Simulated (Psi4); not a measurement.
**SiCl₂: geometry relaxation**

SiCl₂, SMILES Cl[Si]Cl, computed with PBE0/cc-pVDZ, RKS (Psi4 1.11).

The geometry comes from this level: GFN2-xTB.

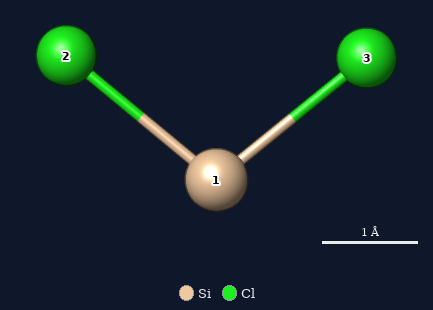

*The input geometry (ball-and-stick view, seen at a tilt; atoms are numbered from 1 in the order of the input).*

Bond lengths as drawn: Cl–Si 2.05 Å.

### Input file (run.py)
```python
import numpy as np
from ase.calculators.psi4 import Psi4
from ase import Atoms
from ase.optimize import FIRE

a = Atoms(['Si', 'Cl', 'Cl'], positions=[
    [0.005140, -0.006950, -0.869340],
    [1.581630, -0.018940, 0.444080],
    [-1.586770, 0.025890, 0.425270],
])
calc = Psi4(atoms=a, method='pbe0', basis='cc-pVDZ', memory='1600MB', num_threads=1, charge=0, multiplicity=1, label='psi4-calc')
a.calc = calc

opt = FIRE(a)
done = opt.run(fmax=0.05, steps=40)
print('converged:', done)
for s, p in zip(a.symbols, a.positions):
    print(f'{s:2s} {p[0]:12.6f} {p[1]:12.6f} {p[2]:12.6f}')
```

Machine: 1 thread of Intel Xeon (Sapphire Rapids), 16 GiB of memory available, shared host.

Launch command:
```bash
python run.py
```

### Output
```
gradient() will perform analytic gradient computation.

   => Loading Basis Set <=

    Name: CC-PVDZ
    Role: ORBITAL
    Keyword: BASIS

         ---------------------------------------------------------
                                   SCF
                              RKS Reference
                        1 Threads,   1525 MiB Core
         ---------------------------------------------------------

  ==> Geometry <==

    Molecular point group: c1
    Full point group: C1

    Geometry (in Angstrom), charge = 0, multiplicity = 1:

       Center              X                  Y                   Z               Mass
    ------------   -----------------  -----------------  -----------------  -----------------
         SI           0.005622700748    -0.007695164787    -0.962675294832    27.976926534650
         CL           1.617871726499    -0.019844766024     0.394740838721    34.968852682000
         CL          -1.622370183660     0.026001303726     0.375450172267    34.968852682000

  Running in c1 symmetry.

  Rotational constants: A =      0.46436  B =      0.09181  C =      0.07665 [cm^-1]
  Rotational constants: A =  13921.26703  B =   2752.38142  C =   2298.03554 [MHz]
  Nuclear repulsion =  166.705220922796059

  Charge       = 0
  Multiplicity = 1
  Electrons    = 48
  Nalpha       = 24
  Nbeta        = 24

  ==> Algorithm <==

  SCF Algorithm Type is DF.
  DIIS enabled.
  MOM disabled.
  Fractional occupation disabled.
  Guess Type is SAD.
  Energy threshold   = 1.00e-08
  Density threshold  = 1.00e-08
  Integral threshold = 1.00e-12

  ==> Primary Basis <==

  Basis Set: CC-PVDZ
    Blend: CC-PVDZ
    Number of shells: 24
    Number of basis functions: 54
    Number of Cartesian functions: 57
    Spherical Harmonics?: true
    Max angular momentum: 2

  ==> DFT Potential <==

   => LibXC <=

    Version 7.1.2

   => Composite Functional: PBE0 <=

    PBE0 Hyb-GGA Exchange-Correlation Functional

    Deriv               =              1
    GGA                 =           TRUE
    Meta                =          FALSE

    Exchange Hybrid     =           TRUE
    MP2 Hybrid          =          FALSE

   => Exchange Functionals <=

    0.7500   Perdew, Burke & Ernzerhof

   => Exact (HF) Exchange <=

    0.2500               HF

   => Correlation Functionals <=

    1.0000   Perdew, Burke & Ernzerhof

   => LibXC Density Thresholds  <==

    XC_HYB_GGA_XC_PBEH:  1.00E-15

   => Molecular Quadrature <=

    Radial Scheme          =       TREUTLER
    Pruning Scheme         =           NONE
    Nuclear Scheme         =       TREUTLER

    Blocking Scheme        =         OCTREE
    BS radius alpha        =              1
    Pruning alpha          =              1
    Radial Points          =             75
    Spherical Points       =            302
    Total Points           =          62731
    Total Blocks           =            546
    Max Points             =            256
    Max Functions          =             54
    Weights Tolerance      =       1.00E-15

   => Loading Basis Set <=

    Name: (CC-PVDZ AUX)
    Role: JKFIT
    Keyword: DF_BASIS_SCF

  ==> Integral Setup <==

  DFHelper Memory: AOs need 0.009 GiB; user supplied 1.027 GiB.
  SCF_SUBTYPE=INCORE selected. In-core MEM_DF algorithm will be used.
  Using in-core AOs.

  ==> MemDFJK: Density-Fitted J/K Matrices <==

    J tasked:                   Yes
    K tasked:                   Yes
    wK tasked:                   No
    Memory [MiB]:              1052
    Algorithm:                 Core
    Schwarz Cutoff:           1E-12
    Mask sparsity (%):       0.0000
    Fitting Condition:        1E-10

   => Auxiliary Basis Set <=

  Basis Set: (CC-PVDZ AUX)
    Blend: CC-PVDZ-JKFIT
    Number of shells: 108
    Number of basis functions: 336
    Number of Cartesian functions: 390
    Spherical Harmonics?: true
    Max angular momentum: 3

  Cached 100.0% of DFT collocation blocks in 0.090 [GiB].

  Minimum eigenvalue in the overlap matrix is 1.9945634357E-02.
  Reciprocal condition number of the overlap matrix is 6.5672154069E-03.
    Using symmetric orthogonalization.

  ==> Pre-Iterations <==

  SCF Guess: Superposition of Atomic Densities via on-the-fly atomic UHF (no occupation information).

   -------------------------
    Irrep   Nso     Nmo
   -------------------------
     A         54      54
   -------------------------
    Total      54      54
   -------------------------

  ==> Iterations <==

                           Total Energy        Delta E     RMS |[F,P]|

   @DF-RKS iter SAD: -1209.28312526499917   -1.20928e+03   0.00000e+00
   @DF-RKS iter   1: -1209.51151127814251   -2.28386e-01   4.33276e-03 ADIIS/DIIS
   @DF-RKS iter   2: -1209.51097886747880    5.32411e-04   4.21974e-03 ADIIS/DIIS
   @DF-RKS iter   3: -1209.54083529801665   -2.98564e-02   7.82918e-04 ADIIS/DIIS
   @DF-RKS iter   4: -1209.54212240184938   -1.28710e-03   1.10893e-04 ADIIS/DIIS
   @DF-RKS iter   5: -1209.54214383382237   -2.14320e-05   1.41504e-05 DIIS
   @DF-RKS iter   6: -1209.54214426124099   -4.27419e-07   4.47536e-06 DIIS
   @DF-RKS iter   7: -1209.54214429466674   -3.34257e-08   6.39959e-07 DIIS
   @DF-RKS iter   8: -1209.54214429563763   -9.70886e-10   2.44934e-08 DIIS
   @DF-RKS iter   9: -1209.54214429564036   -2.72848e-12   1.55360e-09 DIIS
  Energy and wave function converged.

  ==> Post-Iterations <==

   Electrons on quadrature grid:
      Ntotal   =   48.0000045232 ; deviation = 4.523e-06

    Orbital Energies [Eh]
    ---------------------

    Doubly Occupied:

       1A   -101.723330     2A   -101.723330     3A    -66.361934
       4A     -9.540896     5A     -9.540880     6A     -7.271979
       7A     -7.271978     8A     -7.268444     9A     -7.268443
      10A     -7.266562    11A     -7.266561    12A     -5.422393
      13A     -3.757415    14A     -3.755185    15A     -3.752109
      16A     -0.871517    17A     -0.845388    18A     -0.529739
      19A     -0.422800    20A     -0.385347    21A     -0.380985
      22A     -0.351398    23A     -0.334644    24A     -0.289370

    Virtual:

      25A     -0.110141    26A     -0.001977    27A      0.011512
      28A      0.207538    29A      0.261884    30A      0.270376
      31A      0.279735    32A      0.306786    33A      0.332067
      34A      0.343260    35A      0.396127    36A      0.403765
      37A      0.543863    38A      0.581556    39A      0.583655
      40A      0.602752    41A      0.615354    42A      0.676173
      43A      0.725171    44A      0.728119    45A      0.729540
      46A      0.744022    47A      0.782351    48A      0.813589
      49A      0.825765    50A      0.839256    51A      0.855155
      52A      0.941098    53A      1.219363    54A      1.246777

    Final Occupation by Irrep:
              A
    DOCC [    24 ]
    NA   [    24 ]
    NB   [    24 ]

  @DF-RKS Final Energy: -1209.54214429564036

   => Energetics <=

    Nuclear Repulsion Energy =            166.7052209227960589
    One-Electron Energy =               -2004.1826448024976344
    Two-Electron Energy =                 686.0657438299563182
    DFT Exchange-Correlation Energy =     -58.1304642458952685
    Empirical Dispersion Energy =           0.0000000000000000
    VV10 Nonlocal Energy =                  0.0000000000000000
    Total Energy =                      -1209.5421442956403553

Computation Completed

Properties will be evaluated at   0.000000,   0.000000,   0.000000 [a0]

Properties computed using the SCF density matrix

 Multipole Moments:

 ------------------------------------------------------------------------------------
     Multipole            Electronic (a.u.)      Nuclear  (a.u.)        Total (a.u.)
 ------------------------------------------------------------------------------------

 L = 1.  Multiply by 2.5417464519 to convert [e a0] to [Debye]
 Dipole X            :         -0.0013890            0.0042406            0.0028516
 Dipole Y            :          0.0019029           -0.0058037           -0.0039008
 Dipole Z            :          0.2380560           -0.7260459           -0.4879899
 Magnitude           :                                                    0.4880138

 ------------------------------------------------------------------------------------

	total time  =          2 seconds =       0.03 minutes

         ------------------------------------------------------------
                                   SCF GRAD
         ------------------------------------------------------------

  ==> Geometry <==

    Molecular point group: c1
    Full point group: C1

    Geometry (in Angstrom), charge = 0, multiplicity = 1:

       Center              X                  Y                   Z               Mass
    ------------   -----------------  -----------------  -----------------  -----------------
         SI           0.005622700748    -0.007695164787    -0.962675294832    27.976926534650
         CL           1.617871726499    -0.019844766024     0.394740838721    34.968852682000
         CL          -1.622370183660     0.026001303726     0.375450172267    34.968852682000

  Nuclear repulsion =  166.705220922796059

  ==> Basis Set <==

  Basis Set: CC-PVDZ
    Blend: CC-PVDZ
    Number of shells: 24
    Number of basis functions: 54
    Number of Cartesian functions: 57
    Spherical Harmonics?: true
    Max angular momentum: 2

  ==> DFJKGrad: Density-Fitted SCF Gradients <==

    Gradient:                    1
    J tasked:                  Yes
    K tasked:                  Yes
    wK tasked:                  No
    Integrals threads:           1
    Memory [MiB]:             1144
    Schwarz Cutoff:          1E-12
    Fitting Condition:       1E-10

   => Auxiliary Basis Set <=

  Basis Set: (CC-PVDZ AUX)
    Blend: CC-PVDZ-JKFIT
    Number of shells: 108
    Number of basis functions: 336
    Number of Cartesian functions: 390
    Spherical Harmonics?: true
    Max angular momentum: 3

  ==> DFT Potential <==

   => LibXC <=

    Version 7.1.2

   => Composite Functional: PBE0 <=

    PBE0 Hyb-GGA Exchange-Correlation Functional

    Deriv               =              1
    GGA                 =           TRUE
    Meta                =          FALSE

    Exchange Hybrid     =           TRUE
    MP2 Hybrid          =          FALSE

   => Exchange Functionals <=

    0.7500   Perdew, Burke & Ernzerhof

   => Exact (HF) Exchange <=

    0.2500               HF

   => Correlation Functionals <=

    1.0000   Perdew, Burke & Ernzerhof

   => LibXC Density Thresholds  <==

    XC_HYB_GGA_XC_PBEH:  1.00E-15

   => Molecular Quadrature <=

    Radial Scheme          =       TREUTLER
    Pruning Scheme         =           NONE
    Nuclear Scheme         =       TREUTLER

    Blocking Scheme        =         OCTREE
    BS radius alpha        =              1
    Pruning alpha          =              1
    Radial Points          =             75
    Spherical Points       =            302
    Total Points           =          62731
    Total Blocks           =            546
    Max Points             =            256
    Max Functions          =             54
    Weights Tolerance      =       1.00E-15

  -Total Gradient:
     Atom            X                  Y                   Z
    ------   -----------------  -----------------  -----------------
       1        0.000002650210    -0.000003432691    -0.000429179268
       2       -0.000900652155     0.000015151904     0.000299116323
       3        0.000896950644    -0.000010281362     0.000309938819

	total time  =          1 seconds =       0.02 minutes
```

### Standard output
```
Step     Time          Energy          fmax
FIRE:    0 18:40:49   -32913.260909        1.284343
FIRE:    1 18:40:51   -32913.292734        0.790504
FIRE:    2 18:40:54   -32913.315703        0.162158
FIRE:    3 18:40:57   -32913.305861        0.619444
FIRE:    4 18:41:00   -32913.307486        0.578442
FIRE:    5 18:41:02   -32913.310292        0.498581
FIRE:    6 18:41:06   -32913.313505        0.384257
FIRE:    7 18:41:08   -32913.316222        0.242281
FIRE:    8 18:41:11   -32913.317669        0.082213
FIRE:    9 18:41:14   -32913.317526        0.117997
FIRE:   10 18:41:16   -32913.317547        0.116429
FIRE:   11 18:41:19   -32913.317586        0.113334
FIRE:   12 18:41:22   -32913.317643        0.108794
FIRE:   13 18:41:25   -32913.317713        0.102934
FIRE:   14 18:41:28   -32913.317792        0.095925
FIRE:   15 18:41:31   -32913.317875        0.087987
FIRE:   16 18:41:33   -32913.317958        0.079397
FIRE:   17 18:41:36   -32913.318044        0.069565
FIRE:   18 18:41:39   -32913.318128        0.058983
FIRE:   19 18:41:42   -32913.318201        0.048807
converged: True
Si     0.005251    -0.007186    -0.899012
Cl     1.617500    -0.019336     0.458404
Cl    -1.622742     0.026510     0.439113
```

### Trajectory as extended XYZ (Å, eV, eV/Å), 20 frames, from step=0 to step=19
```
3
Properties=species:S:1:pos:R:3:forces:R:3 step=0 energy=-32913.26118
Si    0.0051   -0.0069   -0.8693    0.0051  -0.0102  -1.2843
Cl    1.5816   -0.0189    0.4441    0.8458  -0.0069   0.6432
Cl   -1.5868    0.0259    0.4253   -0.8508   0.0171   0.6310
3
Properties=species:S:1:pos:R:3:forces:R:3 step=1 energy=-32913.29300
Si    0.0052   -0.0071   -0.8831    0.0033  -0.0063  -0.7905
Cl    1.5901   -0.0190    0.4496    0.5683  -0.0049   0.3948
Cl   -1.5953    0.0261    0.4307   -0.5715   0.0112   0.3869
3
Properties=species:S:1:pos:R:3:forces:R:3 step=2 energy=-32913.31597
Si    0.0053   -0.0072   -0.9052    0.0003  -0.0004  -0.0514
Cl    1.6043   -0.0191    0.4586    0.1605  -0.0021   0.0228
Cl   -1.6095    0.0263    0.4394   -0.1608   0.0024   0.0209
3
Properties=species:S:1:pos:R:3:forces:R:3 step=3 energy=-32913.30613
Si    0.0054   -0.0074   -0.9263   -0.0027   0.0049   0.6194
Cl    1.6209   -0.0193    0.4672   -0.2122   0.0005  -0.3149
Cl   -1.6262    0.0266    0.4478    0.2149  -0.0055  -0.3117
3
Properties=species:S:1:pos:R:3:forces:R:3 step=4 energy=-32913.30775
Si    0.0054   -0.0074   -0.9247   -0.0026   0.0046   0.5784
Cl    1.6203   -0.0193    0.4665   -0.1931   0.0004  -0.2944
Cl   -1.6257    0.0266    0.4471    0.1956  -0.0051  -0.2914
3
Properties=species:S:1:pos:R:3:forces:R:3 step=5 energy=-32913.31056
Si    0.0053   -0.0074   -0.9214   -0.0022   0.0040   0.4986
Cl    1.6193   -0.0193    0.4652   -0.1558   0.0002  -0.2543
Cl   -1.6246    0.0266    0.4458    0.1580  -0.0042  -0.2519
3
Properties=species:S:1:pos:R:3:forces:R:3 step=6 energy=-32913.31377
Si    0.0053   -0.0073   -0.9169   -0.0017   0.0031   0.3842
Cl    1.6179   -0.0193    0.4633   -0.1022  -0.0001  -0.1970
Cl   -1.6232    0.0266    0.4440    0.1039  -0.0030  -0.1952
3
Properties=species:S:1:pos:R:3:forces:R:3 step=7 energy=-32913.31649
Si    0.0053   -0.0073   -0.9113   -0.0010   0.0019   0.2423
Cl    1.6163   -0.0193    0.4611   -0.0355  -0.0005  -0.1257
Cl   -1.6216    0.0265    0.4418    0.0366  -0.0015  -0.1249
3
Properties=species:S:1:pos:R:3:forces:R:3 step=8 energy=-32913.31794
Si    0.0053   -0.0072   -0.9050   -0.0003   0.0007   0.0822
Cl    1.6147   -0.0193    0.4586    0.0395  -0.0009  -0.0453
Cl   -1.6199    0.0265    0.4393   -0.0391   0.0002  -0.0456
3
Properties=species:S:1:pos:R:3:forces:R:3 step=9 energy=-32913.31779
Si    0.0052   -0.0072   -0.8985    0.0003  -0.0006  -0.0784
Cl    1.6136   -0.0193    0.4560    0.1125  -0.0013   0.0354
Cl   -1.6188    0.0264    0.4367   -0.1128   0.0019   0.0339
3
Properties=species:S:1:pos:R:3:forces:R:3 step=10 energy=-32913.31782
Si    0.0052   -0.0072   -0.8985    0.0003  -0.0006  -0.0763
Cl    1.6136   -0.0193    0.4560    0.1112  -0.0013   0.0343
Cl   -1.6188    0.0264    0.4367   -0.1115   0.0018   0.0329
3
Properties=species:S:1:pos:R:3:forces:R:3 step=11 energy=-32913.31786
Si    0.0052   -0.0072   -0.8986    0.0003  -0.0006  -0.0721
Cl    1.6138   -0.0193    0.4560    0.1086  -0.0013   0.0322
Cl   -1.6190    0.0264    0.4368   -0.1089   0.0018   0.0308
3
Properties=species:S:1:pos:R:3:forces:R:3 step=12 energy=-32913.31791
Si    0.0052   -0.0072   -0.8988    0.0003  -0.0005  -0.0660
Cl    1.6140   -0.0193    0.4561    0.1048  -0.0013   0.0292
Cl   -1.6192    0.0264    0.4368   -0.1050   0.0017   0.0278
3
Properties=species:S:1:pos:R:3:forces:R:3 step=13 energy=-32913.31798
Si    0.0053   -0.0072   -0.8990    0.0002  -0.0005  -0.0581
Cl    1.6142   -0.0193    0.4561    0.0998  -0.0012   0.0252
Cl   -1.6195    0.0264    0.4369   -0.1000   0.0016   0.0239
3
Properties=species:S:1:pos:R:3:forces:R:3 step=14 energy=-32913.31806
Si    0.0053   -0.0072   -0.8992    0.0002  -0.0004  -0.0486
Cl    1.6146   -0.0193    0.4562    0.0937  -0.0012   0.0203
Cl   -1.6198    0.0265    0.4370   -0.0939   0.0015   0.0191
3
Properties=species:S:1:pos:R:3:forces:R:3 step=15 energy=-32913.31814
Si    0.0053   -0.0072   -0.8994    0.0001  -0.0003  -0.0376
Cl    1.6150   -0.0193    0.4563    0.0867  -0.0011   0.0148
Cl   -1.6202    0.0265    0.4371   -0.0868   0.0013   0.0137
3
Properties=species:S:1:pos:R:3:forces:R:3 step=16 energy=-32913.31823
Si    0.0053   -0.0072   -0.8997    0.0001  -0.0002  -0.0256
Cl    1.6154   -0.0193    0.4565    0.0789  -0.0010   0.0087
Cl   -1.6207    0.0265    0.4372   -0.0789   0.0012   0.0077
3
Properties=species:S:1:pos:R:3:forces:R:3 step=17 energy=-32913.31831
Si    0.0053   -0.0072   -0.9000    0.0000  -0.0001  -0.0114
Cl    1.6160   -0.0193    0.4566    0.0695  -0.0010   0.0016
Cl   -1.6212    0.0265    0.4373   -0.0695   0.0010   0.0007
3
Properties=species:S:1:pos:R:3:forces:R:3 step=18 energy=-32913.31840
Si    0.0053   -0.0072   -0.9003   -0.0001   0.0000   0.0047
Cl    1.6167   -0.0193    0.4567    0.0586  -0.0009  -0.0066
Cl   -1.6219    0.0265    0.4374   -0.0585   0.0008  -0.0073
3
Properties=species:S:1:pos:R:3:forces:R:3 step=19 energy=-32913.31847
Si    0.0053   -0.0072   -0.9006   -0.0001   0.0002   0.0221
Cl    1.6175   -0.0193    0.4568    0.0463  -0.0008  -0.0154
Cl   -1.6227    0.0265    0.4375   -0.0461   0.0005  -0.0159
```

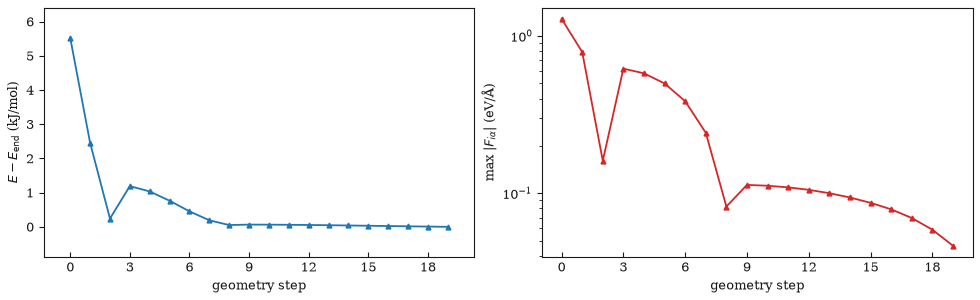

*Progress of the relaxation, step by step (steps are counted from 0).*

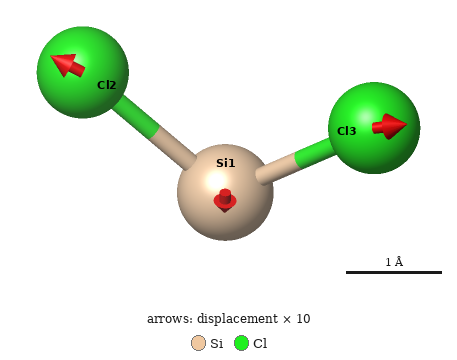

*The starting structure with the displacements as red arrows, magnified 10 times (ball-and-stick view, seen at a tilt). The two geometries are laid on each other by the best rigid fit.*

After 19 geometry steps the energy has fallen by 5.53 kJ/mol. The largest force component goes from 1.3 to 0.046 eV/Å. The largest moves after the best rigid fit, 0.039 Å, are those of Cl2 and Cl3. By element the largest moves are Cl 0.039 Å, Si 0.029 Å. Among the contacts that change: Si1–Cl2 2.052 → 2.108 Å. (Atoms are counted from 1 in the order of the input.)

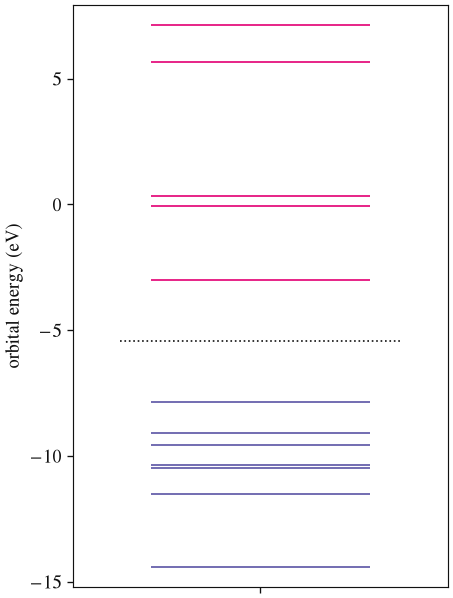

*Orbital energies near the frontier; the dotted line parts filled from empty levels, and levels within 0.02 eV of each other stand side by side.*

Highest filled −7.87 eV, lowest empty −3.00 eV, 4.87 eV apart.

### Key numbers

| quantity | value |
| --- | --- |
| outcome | converged |
| total energy | −1209.542144 hartree |
| basis functions | 54 |
| HOMO | −7.87 eV |
| LUMO | −3.00 eV |
| dipole moment | 1.24 D |
| wall time | 58 s |
| peak memory | 0.54 GiB |
